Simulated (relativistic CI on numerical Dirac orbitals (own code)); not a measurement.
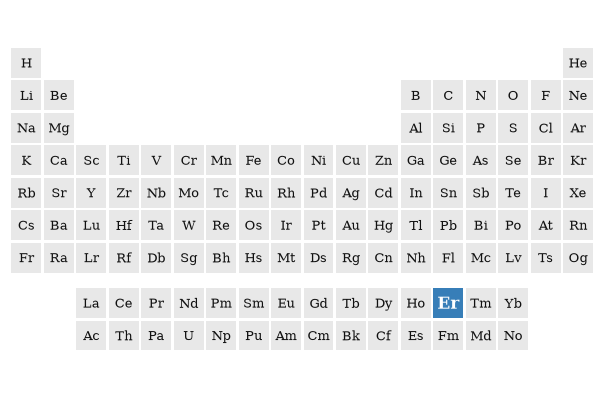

**Figure 1.** The place of erbium in the periodic table.

## Relativistic CI calculation, with input and output: Er²⁺

- system: Er²⁺.
- method: Dirac-Coulomb-Breit CI, KLI orbitals optimised for each configuration, model QED (radiative potential, 1s self-energy scaled to tabulated hydrogen-like ionisation energies), numerical settings as typed (relativistic CI on numerical Dirac orbitals, in-house)

### Input file
```
atom Er  Z=68  charge=2  electrons=66
nucleus A=166  rms_radius_fm=5.2516
hamiltonian dirac-coulomb  breit=on  qed=on  c_scale=1
orbitals kli  potential=per-configuration
slater_scale 1
correlation none
mixing on
grid step=0.0125 r_max=86.5
scf mixing=0.4 start=green max_iterations=77 tolerance=2e-08 node_fill=0.05
configurations
  [Xe] 4f12
  [Xe] 4f11 6s
  [Xe] 4f11 6p
  [Xe] 4f12
end
```

Launched within a batch (the task file carries these settings):
```bash
python <driver script> task.json out
```

The program writes its results to a structured record and prints no log; tables and figures of this report are taken from that record.

### Outcome

- outcome: refused by the program
- hardware: 1 CPU thread, shared host

### What went wrong

The input is odd on purpose: configuration. The program refused the input; the driver noted: a configuration is listed twice.
